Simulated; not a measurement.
# CHCuFLiSi: what the fields show

The calculation's input:

```
crystal:
  periodic: [false, false, false]
  atoms:
    - {symbol: C, position_ang: [-0.973596, 1.645623, -1.248437]}
    - {symbol: Cu, position_ang: [-0.959737, -0.169852, -0.883555]}
    - {symbol: F, position_ang: [-1.397758, -1.861988, -0.256293]}
    - {symbol: Li, position_ang: [-2.715123, -1.038429, 0.413117]}
    - {symbol: Si, position_ang: [-2.395227, 1.566068, -0.326994]}
    - {symbol: H, position_ang: [-0.232006, 2.182553, -1.831092]}
basis:
  gaussian: {orbitals: def2-TZVPD}
hamiltonian: {xc: pbe0}
output: {forces: true, orbitals: {seedname: orbitals}}
```

Run with:

```sh
dft run input.yaml --threads 2 --pin off --max-ram 4350MiB --events-out events.jsonl --progress --plain --runs-dir runs
```

Geometry: B3LYP/6-31G*.

Computed with an electronic-structure code, isolated molecule in a Gaussian basis; Kohn-Sham density functional theory, functional PBE0.

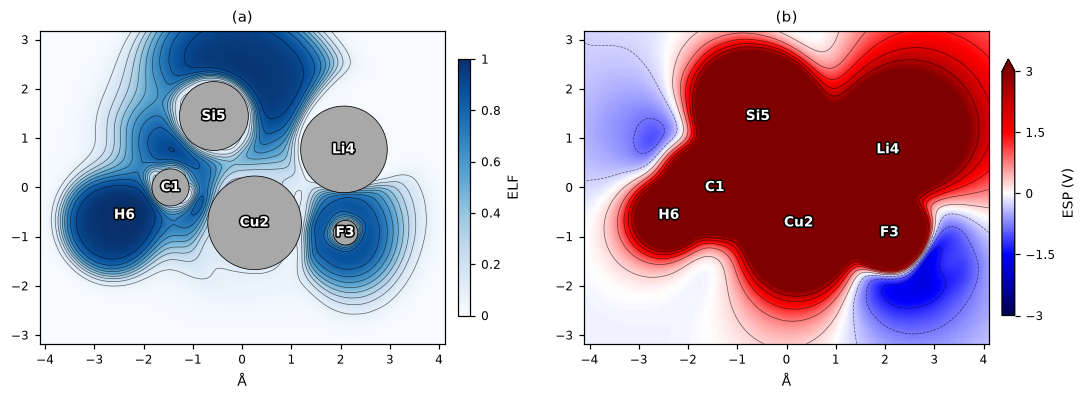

Figure 1. (a) electron localisation function; (b) molecular electrostatic potential on the molecular plane. Grey discs cover the atomic cores in the ELF map.

Question: Read the bonding off the picture.

Answer: Atoms in the plane: C, Cu, F, Li, Si and H.
Li–F (1.69 Å): the ELF peaks at about 0.85 in the valence shell of F, 0.5 Å from its nucleus, and falls to about 0.15 next to Li (a largely ionic contact).
C–Si (1.70 Å): the ELF peaks at about 0.85 between the atoms (a covalent bond).
C–Cu (1.85 Å): the ELF peaks at about 0.80 in the valence shell of C, 0.6 Å from its nucleus, and is about 0.35 at the midpoint.
Cu–F (1.86 Å): the ELF peaks at about 0.85 in the valence shell of F, 0.5 Å from its nucleus, and is about 0.10 at the midpoint.
Cu–Si (2.32 Å): the ELF is about 0.35 at the midpoint.
Outside the dense part of the molecule the potential is most negative (−1.7 V) near F3.

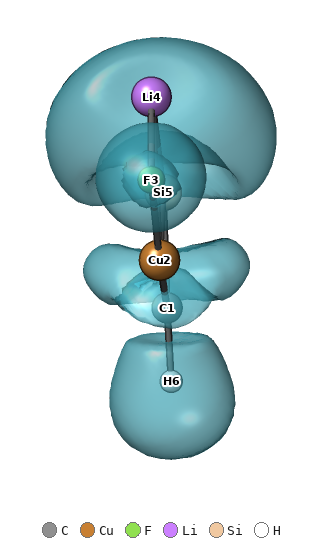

Figure 2. Isosurface of the ELF at 0.75 (cyan), seen at an oblique angle. Only the valence region is drawn (cores and ρ < 0.01 e/Å³ removed).

Question: Identify the bonds, lone pairs and shells in this picture.

Answer: At this value the surface marks out one region between bonded C–Si atoms (shared pairs), one region around a hydrogen nucleus, one lobe on Si, pointing away from the bonds (lone pairs) and one region wrapped around F (its valence shell).

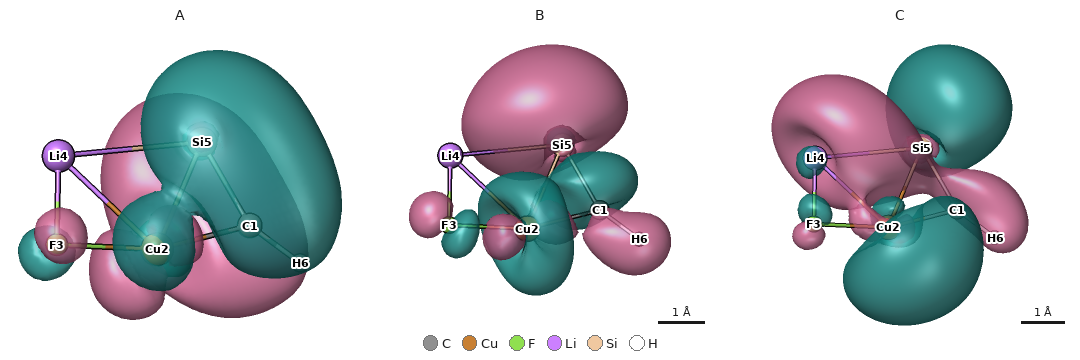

Figure 3. Three frontier orbitals at ±0.06 Å⁻³ᐟ² (teal and pink are the two phases), in no order.

Question: Order the three orbitals by energy and name them.

Answer: B is the HOMO−1 (−7.11 eV). Its weight (Hirshfeld) is mainly on Si5 (about 45 %), Cu2 (about 40 %) and C1 (about 10 %); it is symmetric in the molecular plane (an in-plane orbital: σ, lone-pair or in-plane π type). A is the HOMO (−5.86 eV). It lies mainly on C1 (about 40 %), Si5 (about 35 %) and Cu2 (about 20 %); it changes sign across the molecular plane (π type); π-bonding across C1–Cu2, C1–Si5 and Cu2–Si5. C is the LUMO (−1.91 eV). By Hirshfeld shares it lies mainly on Si5 (about 45 %), Cu2 (about 25 %), Li4 (about 15 %) and C1 (about 15 %); it is symmetric in the molecular plane (an in-plane orbital: σ, lone-pair or in-plane π type).

Question: What is the HOMO–LUMO gap?

Answer: 3.95 eV between the orbital energies.

Time and hardware: the run behind this (6 atoms in its input) took 12 s of wall time on 2 threads of Intel Xeon at 2.5 GHz (Skylake/Cascade Lake). The host was shared with other jobs. The program was a development build.
